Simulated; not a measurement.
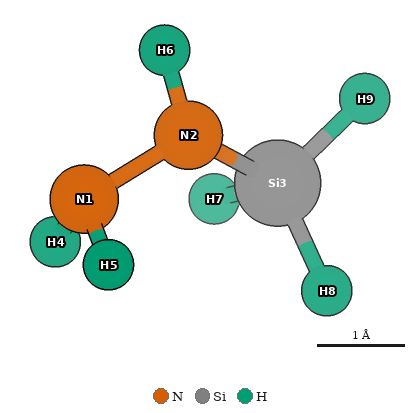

The structure as given in the input (ball-and-stick view, seen at an oblique angle; atoms are numbered from 1 in the order of the input).

# Geometry relaxation, with input and output: SiN2H6 (charge +1)

SiN2H6, charge +1, multiplicity 2, computed with HF/STO-3G, UHF.

The geometry was optimised with HF/STO-3G. Figures and captions count atoms from 1; the log counts them from 0 in places.

The input
```yaml
basis:
  gaussian:
    orbitals: STO-3G
crystal:
  periodic: [false, false, false]
  atoms:
    - symbol: N
      position_ang: [-0.556756, 0.938920, -1.209838]
    - symbol: N
      position_ang: [-0.455060, 0.693196, 0.217394]
    - symbol: Si
      position_ang: [0.401590, -0.737521, 0.783355]
    - symbol: H
      position_ang: [0.248122, 0.496439, -1.700134]
    - symbol: H
      position_ang: [-1.382882, 0.405656, -1.540870]
    - symbol: H
      position_ang: [-0.125174, 1.569431, 0.640738]
    - symbol: H
      position_ang: [1.708459, -0.823164, 0.218943]
    - symbol: H
      position_ang: [-0.334230, -1.889746, 0.390712]
    - symbol: H
      position_ang: [0.495830, -0.653011, 2.199600]
total_charge: 1
magnetization:
  spin_polarized: true
  initial_magnetization: 1
hamiltonian:
  xc: hf
relax: {}
```

Launched with:
```bash
dft run molecule.yaml --threads 1 --pin off --max-ram 3480MiB --events-out events.jsonl --progress --plain --runs-dir runs
```

Output
```
The last accepted step is kept in runs//last_step.txt (removed where the run ends without a failure and the disk answers)
Functional definition: HF
  name "HF"
  exchange = exact_x
  correlation = 0
353 factors; integrals over basis functions are off by at most 1.0e-5 eV
mean field evaluation 1: about -10782.2736 eV, gradient 1.3e1 eV
mean field evaluation 2: about -10782.3778 eV, gradient 1.3e1 eV
mean field evaluation 4: about -10784.5985 eV, gradient 2.5e0 eV
mean field evaluation 8: about -10784.7688 eV, gradient 8.1e-2 eV
mean field evaluation 16: about -10783.8179 eV, gradient 5.6e-1 eV
mean field -10784.76748685 eV, -396.3328949636 hartree, gradient 6.5e-5 eV, S^2 0.763330; 1 other end points of the search recorded, 0 dependent functions left out
the calculation of the forces begins
reference -10784.76748685 eV, -396.3328949636 hartree; 17, 16 occupied and 8, 9 virtual orbitals, 353 factors
relax step   1: F+E_penalty+E_count = -10784.76748685 eV  Δ(F+E_penalty+E_count) = +0.000e0 eV  max|allowed force component| = 4.361e0 eV/Å  Δτ_max = 0.0000 Å  (70 SCF iters, accepted)
these checks for a lower state are left out or cut short: starts, cluster_reference, orbital_swaps, neighbouring_geometries, increment
353 factors; integrals over basis functions are off by at most 3.0e-5 eV
mean field evaluation 32: about -10785.5248 eV, gradient 1.6e-5 eV
mean field -10785.52479038 eV, -396.3607253552 hartree, gradient 1.6e-5 eV, S^2 0.768484; 1 other end points of the search recorded, 0 dependent functions left out
[... from here on the field's lines of each further geometry are left out, up to the last ...]
relax step   2: F+E_penalty+E_count = -10785.52479038 eV  Δ(F+E_penalty+E_count) = -7.573e-1 eV  max|allowed force component| = 2.478e0 eV/Å  Δτ_max = 0.1948 Å  (76 SCF iters, accepted)
relax step   3: F+E_penalty+E_count = -10785.64137253 eV  Δ(F+E_penalty+E_count) = -1.166e-1 eV  max|allowed force component| = 1.323e0 eV/Å  Δτ_max = 0.1277 Å  (53 SCF iters, accepted)
relax step   4: F+E_penalty+E_count = -10785.74023381 eV  Δ(F+E_penalty+E_count) = -9.886e-2 eV  max|allowed force component| = 3.976e-1 eV/Å  Δτ_max = 0.1999 Å  (35 SCF iters, accepted)
relax step   5: F+E_penalty+E_count = -10785.77606269 eV  Δ(F+E_penalty+E_count) = -3.583e-2 eV  max|allowed force component| = 1.725e0 eV/Å  Δτ_max = 0.1960 Å  (35 SCF iters, accepted)
relax step   6: F+E_penalty+E_count = -10785.91132912 eV  Δ(F+E_penalty+E_count) = -1.353e-1 eV  max|allowed force component| = 2.009e0 eV/Å  Δτ_max = 0.2000 Å  (34 SCF iters, accepted)
relax step   7: F+E_penalty+E_count = -10786.06650511 eV  Δ(F+E_penalty+E_count) = -1.552e-1 eV  max|allowed force component| = 1.457e0 eV/Å  Δτ_max = 0.1996 Å  (36 SCF iters, accepted)
relax step   8: F+E_penalty+E_count = -10786.19737159 eV  Δ(F+E_penalty+E_count) = -1.309e-1 eV  max|allowed force component| = 6.384e-1 eV/Å  Δτ_max = 0.2000 Å  (37 SCF iters, accepted)
relax step   9: F+E_penalty+E_count = -10786.17738912 eV  Δ(F+E_penalty+E_count) = +1.998e-2 eV  max|allowed force component| = 1.091e0 eV/Å  Δτ_max = 0.2000 Å  (43 SCF iters, rejected (line search))
relax step  10: F+E_penalty+E_count = -10786.24494951 eV  Δ(F+E_penalty+E_count) = -4.758e-2 eV  max|allowed force component| = 4.178e-1 eV/Å  Δτ_max = 0.1000 Å  (39 SCF iters, accepted)
relax step  11: F+E_penalty+E_count = -10786.27379408 eV  Δ(F+E_penalty+E_count) = -2.884e-2 eV  max|allowed force component| = 1.551e-1 eV/Å  Δτ_max = 0.1000 Å  (40 SCF iters, accepted)
relax step  12: F+E_penalty+E_count = -10786.28066994 eV  Δ(F+E_penalty+E_count) = -6.876e-3 eV  max|allowed force component| = 2.038e-1 eV/Å  Δτ_max = 0.0810 Å  (37 SCF iters, accepted)
relax step  13: F+E_penalty+E_count = -10786.28632536 eV  Δ(F+E_penalty+E_count) = -5.655e-3 eV  max|allowed force component| = 9.785e-2 eV/Å  Δτ_max = 0.0832 Å  (40 SCF iters, accepted)
relax step  14: F+E_penalty+E_count = -10786.28807480 eV  Δ(F+E_penalty+E_count) = -1.749e-3 eV  max|allowed force component| = 1.789e-1 eV/Å  Δτ_max = 0.0764 Å  (30 SCF iters, accepted)
relax step  15: F+E_penalty+E_count = -10786.28968093 eV  Δ(F+E_penalty+E_count) = -1.606e-3 eV  max|allowed force component| = 1.671e-1 eV/Å  Δτ_max = 0.0525 Å  (31 SCF iters, accepted)
relax step  16: F+E_penalty+E_count = -10786.29182783 eV  Δ(F+E_penalty+E_count) = -2.147e-3 eV  max|allowed force component| = 1.617e-1 eV/Å  Δτ_max = 0.0635 Å  (31 SCF iters, accepted)
relax step  17: F+E_penalty+E_count = -10786.29403888 eV  Δ(F+E_penalty+E_count) = -2.211e-3 eV  max|allowed force component| = 1.659e-1 eV/Å  Δτ_max = 0.0720 Å  (38 SCF iters, accepted)
relax step  18: F+E_penalty+E_count = -10786.29620918 eV  Δ(F+E_penalty+E_count) = -2.170e-3 eV  max|allowed force component| = 2.233e-1 eV/Å  Δτ_max = 0.0773 Å  (38 SCF iters, accepted)
relax step  19: F+E_penalty+E_count = -10786.29858995 eV  Δ(F+E_penalty+E_count) = -2.381e-3 eV  max|allowed force component| = 2.077e-1 eV/Å  Δτ_max = 0.0531 Å  (31 SCF iters, accepted)
relax step  20: F+E_penalty+E_count = -10786.30151916 eV  Δ(F+E_penalty+E_count) = -2.929e-3 eV  max|allowed force component| = 9.420e-2 eV/Å  Δτ_max = 0.0624 Å  (31 SCF iters, accepted)
relax step  21: F+E_penalty+E_count = -10786.30345347 eV  Δ(F+E_penalty+E_count) = -1.934e-3 eV  max|allowed force component| = 1.236e-1 eV/Å  Δτ_max = 0.0723 Å  (39 SCF iters, accepted)
relax step  22: F+E_penalty+E_count = -10786.30425846 eV  Δ(F+E_penalty+E_count) = -8.050e-4 eV  max|allowed force component| = 9.731e-2 eV/Å  Δτ_max = 0.0634 Å  (40 SCF iters, accepted)
relax step  23: F+E_penalty+E_count = -10786.30473846 eV  Δ(F+E_penalty+E_count) = -4.800e-4 eV  max|allowed force component| = 3.940e-2 eV/Å  Δτ_max = 0.0172 Å  (32 SCF iters, accepted)
relax step  24: F+E_penalty+E_count = -10786.30490447 eV  Δ(F+E_penalty+E_count) = -1.660e-4 eV  max|allowed force component| = 3.176e-2 eV/Å  Δτ_max = 0.0167 Å  (32 SCF iters, accepted)
relax step  25: F+E_penalty+E_count = -10786.30496464 eV  Δ(F+E_penalty+E_count) = -6.017e-5 eV  max|allowed force component| = 1.030e-2 eV/Å  Δτ_max = 0.0135 Å  (32 SCF iters, accepted)
relax step  26: F+E_penalty+E_count = -10786.30497463 eV  Δ(F+E_penalty+E_count) = -9.989e-6 eV  max|allowed force component| = 1.032e-2 eV/Å  Δτ_max = 0.0076 Å  (32 SCF iters, accepted)
the calculation of the forces begins
reference -10786.30498131 eV, -396.3893968431 hartree; 17, 16 occupied and 8, 9 virtual orbitals, 355 factors
relax step  27: F+E_penalty+E_count = -10786.30498131 eV  Δ(F+E_penalty+E_count) = -6.684e-6 eV  max|allowed force component| = 2.954e-3 eV/Å  Δτ_max = 0.0031 Å  (35 SCF iters, accepted)
```

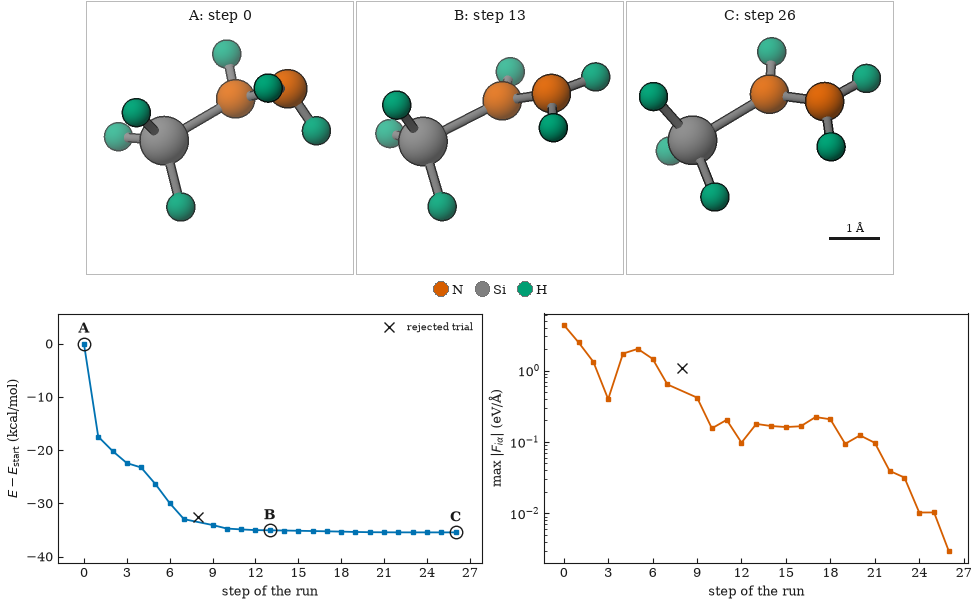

Frames of the relaxation (ball-and-stick view, seen at a tilt) above the curves, on which the letters mark them (the first geometry is step 0 here and step 1 in the log).

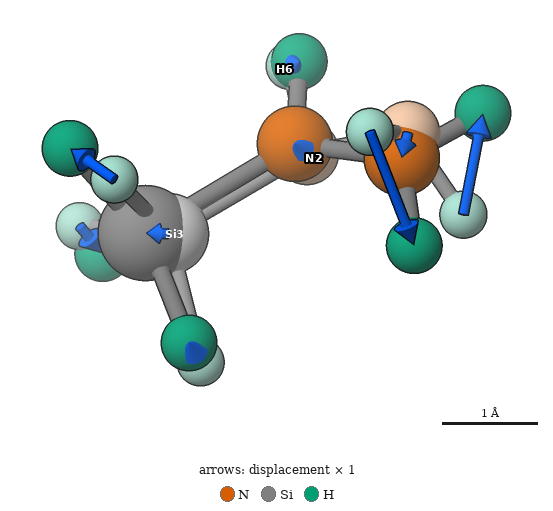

Start (faint) and end (solid) with the displacements as blue arrows, at true length (ball-and-stick view, seen at a tilt). The two geometries are laid on each other by the best rigid fit. Over 26 geometry steps the energy falls by 35.5 kcal/mol. Largest force component: 4.4 eV/Å at the start, 0.003 eV/Å at the end. The line search rejected the trial step at point 8 (counted from 0) and went back. H4 moves most after the best rigid fit: 1.35 Å. Largest moves by element: H 1.35 Å, N 0.35 Å, Si 0.25 Å. Among the contacts that change: N1–N2 1.452 → 1.358 Å, N2–Si3 1.761 → 1.850 Å, N2–H6 1.028 → 1.042 Å, N1–H4 1.041 → 1.032 Å. Among the angles that change: H4–N1–H5 104.3° → 116.2°, N2–N1–H5 106.4° → 117.1°, Si3–N2–H6 113.8° → 122.4°. (Atoms are counted from 1 in the order of the input.)

```
355 factors; integrals over basis functions are off by at most 2.1e-5 eV
mean field -10786.30498131 eV, -396.3893968431 hartree, gradient 2.6e-5 eV, S^2 0.757537; 1 other end points of the search recorded, 0 dependent functions left out
the calculation of the forces begins
reference -10786.30498131 eV, -396.3893968431 hartree; 17, 16 occupied and 8, 9 virtual orbitals, 355 factors
Total energy: -10786.30498131 eV, -396.3893968431 hartree
Atom 0 at    -0.583594     0.669091    -1.230079 Å, force    -0.001559    -0.002954     0.000090 eV/Å
Atom 1 at    -0.180764     0.619648     0.065538 Å, force     0.001414     0.002064     0.000905 eV/Å
Atom 2 at     0.625881    -0.841329     0.863441 Å, force    -0.001298     0.000318    -0.001173 eV/Å
Atom 3 at    -0.827439    -0.234168    -1.666634 Å, force     0.000643     0.001308    -0.000237 eV/Å
Atom 4 at    -1.152996     1.482372    -1.515049 Å, force     0.000644     0.000311     0.000046 eV/Å
Atom 5 at    -0.161215     1.571086     0.491156 Å, force    -0.000446    -0.001409     0.000034 eV/Å
Atom 6 at     2.014271    -0.534178     0.790875 Å, force     0.000917     0.000317    -0.000142 eV/Å
Atom 7 at     0.197028    -1.909463     0.028112 Å, force    -0.000099    -0.000366    -0.000365 eV/Å
Atom 8 at     0.068727    -0.822859     2.172541 Å, force    -0.000217     0.000412     0.000842 eV/Å
Dipole moment:    -0.320036     0.323806    -0.168794 e Å
```

Trajectory as extended XYZ (Å, eV, eV/Å), 12 of the 27 frames kept, from step=1 to step=27
```
9
Properties=species:S:1:pos:R:3:forces:R:3 step=1 energy=-10784.76749
N    -0.5568    0.9389   -1.2098   -1.2958   0.7393  -1.3909
N    -0.4551    0.6932    0.2174    1.4591   0.5686  -1.7900
Si    0.4016   -0.7375    0.7834    1.2209  -4.3611   2.3917
H     0.2481    0.4964   -1.7001    0.4256  -0.1307   0.4873
H    -1.3829    0.4057   -1.5409   -0.4463   0.0018   0.0582
H    -0.1252    1.5694    0.6407   -0.6132   1.5796   0.9556
H     1.7085   -0.8232    0.2189   -0.1427   0.8696  -0.4859
H    -0.3342   -1.8897    0.3907   -0.3805   0.2982  -0.2469
H     0.4958   -0.6530    2.1996   -0.2271   0.4347   0.0209
9
Properties=species:S:1:pos:R:3:forces:R:3 step=3 energy=-10785.64137
N    -0.5789    0.9876   -1.2800    0.2928  -0.1558   0.1614
N    -0.1854    0.7008    0.1139   -0.5577   1.3227   0.4555
Si    0.4836   -0.8777    0.8637    0.4418  -0.2272  -0.0158
H     0.1956    0.5777   -1.8559   -0.2187   0.0145   0.0223
H    -1.4243    0.3915   -1.4531    0.1047   0.0871   0.0677
H    -0.3107    1.6002    0.7017    0.0938  -1.1072  -0.7144
H     1.7799   -0.8766    0.2614   -0.1062  -0.1211   0.1265
H    -0.4057   -1.8838    0.3826   -0.0068   0.1379  -0.0115
H     0.4458   -0.6195    2.2654   -0.0437   0.0491  -0.0916
9
Properties=species:S:1:pos:R:3:forces:R:3 step=6 energy=-10785.91133
N    -0.3921    0.9754   -1.2663   -1.1785  -1.2731  -1.7695
N    -0.1879    0.6520    0.0658    0.1685   0.1262   2.0086
Si    0.5809   -0.8627    0.8598    0.0382   0.0706  -0.1674
H     0.0087    0.2000   -1.8670   -0.3179   0.7603   0.4540
H    -1.4497    0.9484   -1.3917    1.0501   0.6671  -0.3421
H    -0.6124    1.4078    0.6713    0.0919  -0.3723  -0.2257
H     1.9022   -0.8860    0.3327    0.0450   0.0177   0.0163
H    -0.2847   -1.8763    0.3526    0.0611   0.0108   0.0543
H     0.4349   -0.5583    2.2428    0.0417  -0.0073  -0.0286
9
Properties=species:S:1:pos:R:3:forces:R:3 step=8 energy=-10786.19737
N    -0.3643    0.8972   -1.2565   -0.5824  -0.3326   0.2076
N    -0.2709    0.5932    0.0937   -0.1647  -0.0498  -0.1877
Si    0.5995   -0.8659    0.8674    0.0278   0.1239  -0.0592
H    -0.1148    0.0863   -1.8603   -0.0289   0.2276   0.1649
H    -1.3019    1.2902   -1.5118    0.6384   0.0468   0.0982
H    -0.7361    1.3237    0.6860    0.0662  -0.0614  -0.2305
H     1.9059   -0.8305    0.3009   -0.0242   0.0322   0.0029
H    -0.2116   -1.9542    0.4328    0.0269   0.0353  -0.0014
H     0.4941   -0.5398    2.2478    0.0409  -0.0221   0.0052
9
Properties=species:S:1:pos:R:3:forces:R:3 step=10 energy=-10786.24495
N    -0.3685    0.8509   -1.2332   -0.4178  -0.1219  -0.0398
N    -0.2966    0.5694    0.1059   -0.0849  -0.0983  -0.1563
Si    0.5970   -0.8626    0.8645    0.0147   0.1156  -0.0254
H    -0.1470    0.0415   -1.8439   -0.0054   0.1534   0.1009
H    -1.2303    1.3589   -1.5243    0.3968   0.0172   0.0938
H    -0.7407    1.3106    0.6885   -0.0597   0.1413  -0.0901
H     1.8911   -0.7811    0.2780    0.0358  -0.0486   0.0351
H    -0.2002   -1.9553    0.4209    0.0571  -0.0668   0.0430
H     0.4951   -0.5323    2.2435    0.0634  -0.0918   0.0387
9
Properties=species:S:1:pos:R:3:forces:R:3 step=13 energy=-10786.28632
N    -0.4240    0.7855   -1.2266    0.0234  -0.0193   0.0479
N    -0.3327    0.5502    0.1073   -0.0979   0.0120  -0.0636
Si    0.5955   -0.8569    0.8693    0.0325   0.0001  -0.0028
H    -0.2715   -0.0222   -1.8506   -0.0107   0.0104   0.0044
H    -1.1137    1.4862   -1.5415    0.0059   0.0021   0.0159
H    -0.7071    1.3509    0.6600    0.0365  -0.0076  -0.0106
H     1.9004   -0.7161    0.3191    0.0215  -0.0045   0.0196
H    -0.1175   -1.9971    0.4048   -0.0125  -0.0082  -0.0141
H     0.4706   -0.5801    2.2583    0.0012   0.0149   0.0033
9
Properties=species:S:1:pos:R:3:forces:R:3 step=15 energy=-10786.28968
N    -0.4449    0.7640   -1.2367    0.0154  -0.1241   0.0437
N    -0.3225    0.5492    0.1003   -0.0666   0.1671  -0.0407
Si    0.6004   -0.8561    0.8711    0.0454  -0.0679  -0.0023
H    -0.3900   -0.0726   -1.8444   -0.0338   0.1532   0.0923
H    -1.1026    1.5054   -1.5292    0.0132  -0.0586  -0.0453
H    -0.6095    1.3948    0.6424    0.0482  -0.0985  -0.0476
H     1.9332   -0.6711    0.4002   -0.0469  -0.0065   0.0313
H    -0.0614   -1.9994    0.3368    0.0267   0.0474   0.0212
H     0.3973   -0.6141    2.2594   -0.0016  -0.0123  -0.0527
9
Properties=species:S:1:pos:R:3:forces:R:3 step=18 energy=-10786.29621
N    -0.4901    0.7247   -1.2419   -0.0653  -0.1703  -0.0582
N    -0.2722    0.5862    0.0946   -0.0191   0.1117   0.0199
Si    0.6094   -0.8488    0.8668    0.0515  -0.0629   0.0615
H    -0.5756   -0.1564   -1.7836    0.0311   0.2233   0.1672
H    -1.1205    1.4910   -1.5330    0.0303  -0.0275   0.0171
H    -0.4294    1.4878    0.6033    0.0388  -0.1824  -0.1402
H     1.9815   -0.6076    0.5526   -0.1235  -0.0068   0.0284
H     0.0334   -1.9693    0.1973    0.0365   0.1176   0.0344
H     0.2633   -0.7074    2.2436    0.0197  -0.0027  -0.1301
9
Properties=species:S:1:pos:R:3:forces:R:3 step=20 energy=-10786.30152
N    -0.5213    0.7012   -1.2413   -0.0123  -0.0808   0.0784
N    -0.2402    0.5980    0.0866   -0.0002   0.0731  -0.0587
Si    0.6162   -0.8455    0.8671    0.0186  -0.0546   0.0184
H    -0.6726   -0.1913   -1.7424    0.0148   0.0854   0.0552
H    -1.1325    1.4849   -1.5234   -0.0042   0.0030  -0.0256
H    -0.3270    1.5230    0.5636    0.0094  -0.0740  -0.0433
H     1.9994   -0.5764    0.6416   -0.0894  -0.0115   0.0182
H     0.0884   -1.9415    0.1240    0.0412   0.0662   0.0516
H     0.1893   -0.7522    2.2242    0.0219  -0.0069  -0.0942
9
Properties=species:S:1:pos:R:3:forces:R:3 step=22 energy=-10786.30426
N    -0.5648    0.6761   -1.2361    0.0035  -0.0088   0.0973
N    -0.2001    0.6143    0.0731    0.0009   0.0471  -0.0585
Si    0.6235   -0.8414    0.8652    0.0061  -0.0360   0.0074
H    -0.7891   -0.2258   -1.6890    0.0146   0.0566   0.0396
H    -1.1444    1.4835   -1.5191    0.0036  -0.0217  -0.0124
H    -0.2067    1.5608    0.5140   -0.0074  -0.0663  -0.0532
H     2.0133   -0.5451    0.7501   -0.0533   0.0001   0.0022
H     0.1655   -1.9157    0.0512    0.0178   0.0235   0.0273
H     0.1028   -0.8065    2.1906    0.0143   0.0055  -0.0498
9
Properties=species:S:1:pos:R:3:forces:R:3 step=25 energy=-10786.30496
N    -0.5809    0.6702   -1.2313   -0.0054   0.0013   0.0103
N    -0.1820    0.6196    0.0660    0.0000  -0.0070  -0.0073
Si    0.6257   -0.8415    0.8634    0.0019   0.0011   0.0022
H    -0.8248   -0.2331   -1.6675    0.0019  -0.0042  -0.0053
H    -1.1530    1.4820   -1.5153    0.0042  -0.0002   0.0015
H    -0.1654    1.5704    0.4929    0.0018   0.0041   0.0028
H     2.0143   -0.5354    0.7878   -0.0035   0.0009  -0.0008
H     0.1947   -1.9104    0.0301   -0.0007   0.0027  -0.0004
H     0.0714   -0.8216    2.1738   -0.0001   0.0014  -0.0030
9
Properties=species:S:1:pos:R:3:forces:R:3 step=27 energy=-10786.30498
N    -0.5836    0.6691   -1.2301   -0.0016  -0.0030   0.0001
N    -0.1808    0.6196    0.0655    0.0014   0.0021   0.0009
Si    0.6259   -0.8413    0.8634   -0.0013   0.0003  -0.0012
H    -0.8274   -0.2342   -1.6666    0.0006   0.0013  -0.0002
H    -1.1530    1.4824   -1.5150    0.0006   0.0003   0.0000
H    -0.1612    1.5711    0.4912   -0.0004  -0.0014   0.0000
H     2.0143   -0.5342    0.7909    0.0009   0.0003  -0.0001
H     0.1970   -1.9095    0.0281   -0.0001  -0.0004  -0.0004
H     0.0687   -0.8229    2.1725   -0.0002   0.0004   0.0008
```

Summary

| quantity | value |
| --- | --- |
| outcome | converged |
| total energy | −396.389397 hartree |
| basis functions | 25 |
| largest force | 0.003 eV/Å |
| ⟨S²⟩ | 0.758 |
| SCF solution under orbital rotations | stable |
| hardware | 1 thread of Intel Xeon (Granite Rapids), 16 GiB of memory available, shared host |
| wall time | 7.8 s |
| peak memory | 0.1 GiB |
